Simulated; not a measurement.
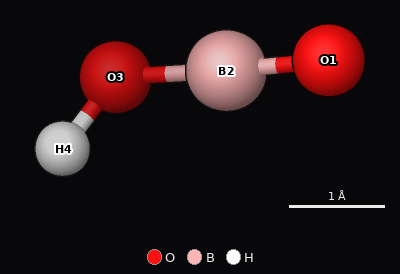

The starting structure (ball-and-stick view, seen at a tilt; atoms are numbered from 1 in the order of the input). Bond lengths as drawn: B–O 1.21 to 1.32 Å and H–O 0.96 Å.

# Geometry relaxation, with input and output: BHO₂

BHO₂, computed with PBE/def2-SVP, RKS.

The geometry comes from this level: PBE0-D4/def2-TZVP. Figures and captions count atoms from 1; the log counts them from 0 in places.

The program's output:
```
The last accepted step is kept in runs//last_step.txt (removed where the run ends without a failure and the disk answers)
Functional definition: PBE
  name "PBE"
  parameter kappa = 0.804
  parameter beta = 0.06672455060314922
  exchange = pbe_x(kappa = kappa, mu = beta*pi^2/3)
  correlation = pbe_c(beta = beta)
498 factors; their error is unknown
mean field evaluation 1: about -4771.3205 eV, gradient 7.0e1 eV
mean field evaluation 2: about -4726.7389 eV, gradient 1.6e2 eV
mean field evaluation 4: about -4779.6884 eV, gradient 9.8e0 eV
mean field evaluation 8: about -4779.8617 eV, gradient 1.3e-1 eV
mean field evaluation 16: about -4779.8475 eV, gradient 1.0e-5 eV
mean field -4779.84753513 eV, -175.6561570190 hartree, gradient 1.0e-5 eV, S^2 0.000000; 0 other end points of the search recorded, 0 dependent functions left out
the calculation of the forces begins
reference -4779.84755954 eV, -175.6561579159 hartree; 11, 11 occupied and 36, 36 virtual orbitals, 498 factors
relax step   1: F+E_penalty+E_count = -4779.84753513 eV  Δ(F+E_penalty+E_count) = +0.000e0 eV  max|allowed force component| = 1.091e0 eV/Å  Δτ_max = 0.0000 Å  (23 SCF iters, accepted)
these checks for a lower state are left out or cut short: starts, cluster_reference, orbital_swaps, neighbouring_geometries, increment
498 factors; their error is unknown
mean field -4779.86043732 eV, -175.6566311658 hartree, gradient 6.9e-5 eV, S^2 0.000000; 0 other end points of the search recorded, 0 dependent functions left out
the calculation of the forces begins
reference -4779.86046174 eV, -175.6566320632 hartree; 11, 11 occupied and 36, 36 virtual orbitals, 498 factors
relax step   2: F+E_penalty+E_count = -4779.86043732 eV  Δ(F+E_penalty+E_count) = -1.290e-2 eV  max|allowed force component| = 1.964e-1 eV/Å  Δτ_max = 0.0119 Å  (24 SCF iters, accepted)
these checks for a lower state are left out or cut short: starts, cluster_reference, orbital_swaps, neighbouring_geometries, increment
498 factors; their error is unknown
mean field -4779.86142458 eV, -175.6566674469 hartree, gradient 6.9e-5 eV, S^2 0.000000; 0 other end points of the search recorded, 0 dependent functions left out
the calculation of the forces begins
reference -4779.86144900 eV, -175.6566683444 hartree; 11, 11 occupied and 36, 36 virtual orbitals, 498 factors
relax step   3: F+E_penalty+E_count = -4779.86142458 eV  Δ(F+E_penalty+E_count) = -9.873e-4 eV  max|allowed force component| = 6.858e-2 eV/Å  Δτ_max = 0.0036 Å  (24 SCF iters, accepted)
these checks for a lower state are left out or cut short: starts, cluster_reference, orbital_swaps, neighbouring_geometries, increment
498 factors; their error is unknown
mean field -4779.86173014 eV, -175.6566786758 hartree, gradient 6.9e-5 eV, S^2 0.000000; 0 other end points of the search recorded, 0 dependent functions left out
the calculation of the forces begins
reference -4779.86175455 eV, -175.6566795731 hartree; 11, 11 occupied and 36, 36 virtual orbitals, 498 factors
relax step   4: F+E_penalty+E_count = -4779.86173014 eV  Δ(F+E_penalty+E_count) = -3.056e-4 eV  max|allowed force component| = 4.391e-2 eV/Å  Δτ_max = 0.0032 Å  (24 SCF iters, accepted)
these checks for a lower state are left out or cut short: starts, cluster_reference, orbital_swaps, neighbouring_geometries, increment
498 factors; their error is unknown
mean field evaluation 32: about -4779.8756 eV, gradient 5.6e-1 eV
mean field -4779.86203494 eV, -175.6566898773 hartree, gradient 7.4e-5 eV, S^2 0.000000; 0 other end points of the search recorded, 0 dependent functions left out
the calculation of the forces begins
reference -4779.86205935 eV, -175.6566907741 hartree; 11, 11 occupied and 36, 36 virtual orbitals, 498 factors
relax step   5: F+E_penalty+E_count = -4779.86203494 eV  Δ(F+E_penalty+E_count) = -3.048e-4 eV  max|allowed force component| = 9.962e-3 eV/Å  Δτ_max = 0.0089 Å  (23 SCF iters, accepted)
these checks for a lower state are left out or cut short: starts, cluster_reference, orbital_swaps, neighbouring_geometries, increment
498 factors; their error is unknown
mean field -4779.86203679 eV, -175.6566899452 hartree, gradient 2.3e-5 eV, S^2 0.000000; 0 other end points of the search recorded, 0 dependent functions left out
the calculation of the forces begins
reference -4779.86206120 eV, -175.6566908421 hartree; 11, 11 occupied and 36, 36 virtual orbitals, 498 factors
relax step   6: F+E_penalty+E_count = -4779.86203679 eV  Δ(F+E_penalty+E_count) = -1.849e-6 eV  max|allowed force component| = 1.111e-3 eV/Å  Δτ_max = 0.0004 Å  (17 SCF iters, accepted)
```

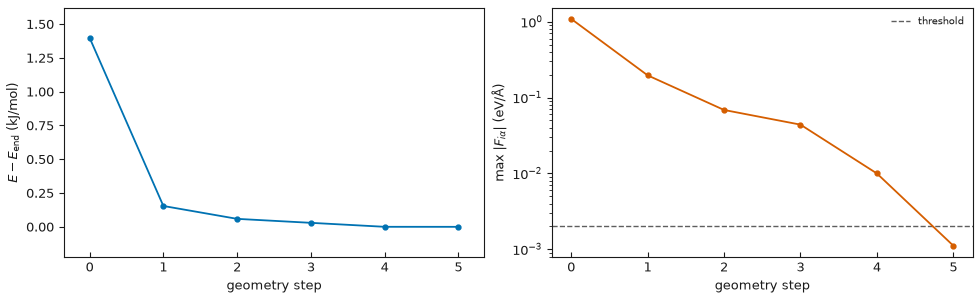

Progress of the relaxation, step by step (the first geometry is step 0 here and step 1 in the log).

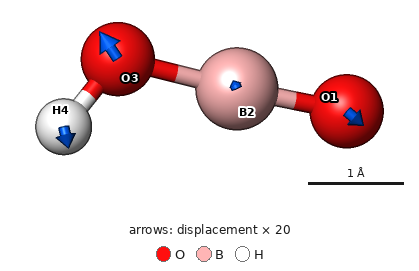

The starting structure with the displacements as blue arrows, magnified 20 times (ball-and-stick view, seen at a tilt). The two geometries are laid on each other by the best rigid fit. The largest move after the best rigid fit is that of O3, 0.018 Å. By element the largest moves are O 0.018 Å, H 0.012 Å, B 0.005 Å. Among the contacts that change: O1–B2 1.210 → 1.224 Å, O3–H4 0.960 → 0.973 Å, B2–O3 1.322 → 1.332 Å. After 5 geometry steps the energy has fallen by 1.40 kJ/mol. Largest force component: 1.1 eV/Å at the start, 0.0011 eV/Å at the end. (Atoms are counted from 1 in the order of the input.)

```
498 factors; their error is unknown
mean field -4779.86203679 eV, -175.6566899452 hartree, gradient 2.3e-5 eV, S^2 0.000000; 1 other end points of the search recorded, 0 dependent functions left out
the calculation of the forces begins
reference -4779.86206120 eV, -175.6566908421 hartree; 11, 11 occupied and 36, 36 virtual orbitals, 498 factors
Total energy: -4779.86206120 eV, -175.6566908421 hartree
Atom 0 at    -1.565633     0.527630     0.424172 Å, force     0.000464    -0.000165    -0.000022 eV/Å
Atom 1 at    -0.420852     0.130603     0.252379 Å, force     0.000372    -0.000118    -0.000184 eV/Å
Atom 2 at     0.829637    -0.307537     0.119582 Å, force    -0.001057     0.000289     0.001111 eV/Å
Atom 3 at     1.156848    -0.350696    -0.796133 Å, force     0.000221    -0.000006    -0.000905 eV/Å
Dipole moment:     0.598095    -0.181095    -0.414269 e Å
```

Trajectory as extended XYZ (Å, eV, eV/Å), 6 frames, from step=1 to step=6:
```
4
Properties=species:S:1:pos:R:3:forces:R:3 step=1 energy=-4779.84753
O    -1.5551    0.5235    0.4285   -1.0908   0.3773   0.1754
B    -0.4239    0.1320    0.2486    0.6696  -0.2278  -0.1549
O     0.8167   -0.3020    0.1086    0.2254  -0.1277   0.5764
H     1.1623   -0.3535   -0.7857    0.1958  -0.0219  -0.5970
4
Properties=species:S:1:pos:R:3:forces:R:3 step=2 energy=-4779.86044
O    -1.5662    0.5273    0.4306   -0.1613   0.0556   0.0281
B    -0.4242    0.1320    0.2503    0.0234  -0.0040  -0.0543
O     0.8217   -0.3040    0.1113    0.1266  -0.0614   0.1964
H     1.1687   -0.3553   -0.7922    0.0113   0.0097  -0.1702
4
Properties=species:S:1:pos:R:3:forces:R:3 step=3 energy=-4779.86143
O    -1.5685    0.5282    0.4301    0.0162  -0.0057  -0.0014
B    -0.4243    0.1319    0.2509   -0.0406   0.0174  -0.0341
O     0.8243   -0.3051    0.1137    0.0686  -0.0290   0.0535
H     1.1685   -0.3550   -0.7947   -0.0442   0.0173  -0.0180
4
Properties=species:S:1:pos:R:3:forces:R:3 step=4 energy=-4779.86173
O    -1.5682    0.5282    0.4288    0.0439  -0.0151  -0.0082
B    -0.4235    0.1317    0.2510   -0.0351   0.0141  -0.0183
O     0.8262   -0.3060    0.1157    0.0331  -0.0130   0.0132
H     1.1656   -0.3539   -0.7955   -0.0419   0.0140   0.0134
4
Properties=species:S:1:pos:R:3:forces:R:3 step=5 energy=-4779.86204
O    -1.5657    0.5276    0.4245    0.0016  -0.0004  -0.0018
B    -0.4209    0.1307    0.2520   -0.0100   0.0033   0.0037
O     0.8294   -0.3074    0.1195    0.0099  -0.0032  -0.0049
H     1.1572   -0.3508   -0.7961   -0.0016   0.0003   0.0030
4
Properties=species:S:1:pos:R:3:forces:R:3 step=6 energy=-4779.86204
O    -1.5656    0.5276    0.4242    0.0005  -0.0002   0.0000
B    -0.4209    0.1306    0.2524    0.0004  -0.0001  -0.0002
O     0.8296   -0.3075    0.1196   -0.0011   0.0003   0.0011
H     1.1568   -0.3507   -0.7961    0.0002   0.0000  -0.0009
```

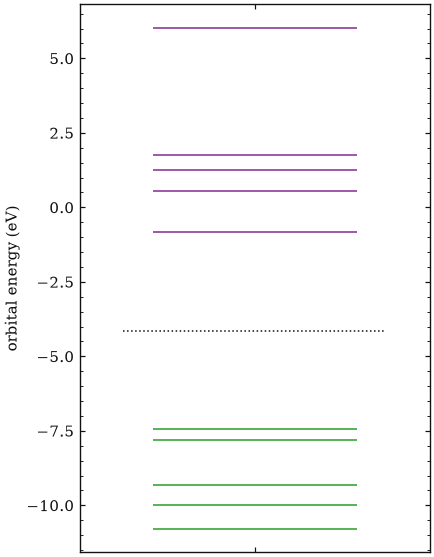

Orbital energies near the frontier; the dotted line parts filled from empty levels, and levels within 0.02 eV of each other stand side by side. Highest filled −7.46 eV, lowest empty −0.83 eV, 6.63 eV apart.

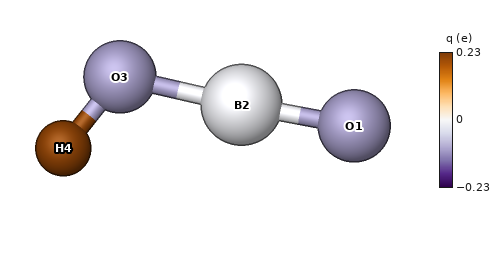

Mulliken charges, as the colour of each atom (ball-and-stick view, seen at a tilt; atoms are numbered from 1 in the order of the input). By element: O −0.10, B −0.01 and H +0.21 e.

This output came from the following input.

The input:
```yaml
crystal:
  periodic: [false, false, false]
  atoms:
    - {symbol: O, position_ang: [-1.555100, 0.523500, 0.428500]}
    - {symbol: B, position_ang: [-0.423900, 0.132000, 0.248600]}
    - {symbol: O, position_ang: [0.816700, -0.302000, 0.108600]}
    - {symbol: H, position_ang: [1.162300, -0.353500, -0.785700]}
basis:
  gaussian:
    orbitals: def2-SVP
hamiltonian:
  xc: pbe
relax:
  f_tol: 0.002
output:
  orbitals: {seedname: orbitals}
```

Launched with:
```bash
dft run molecule.yaml --threads 1 --pin off --max-ram 3480MiB --events-out events.jsonl --progress --plain --runs-dir runs
```

Summary:

| quantity | value |
| --- | --- |
| outcome | converged |
| total energy | −175.656691 hartree |
| basis functions | 47 |
| largest force | 0.002 eV/Å |
| SCF solution under orbital rotations | stable |
| HOMO | −7.46 eV |
| LUMO | −0.83 eV |
| dipole moment | 3.60 D |
| hardware | 1 thread of Intel Xeon (Granite Rapids), 64 GiB of memory available, shared host |
| wall time | 3.9 s |
| peak memory | 0.14 GiB |
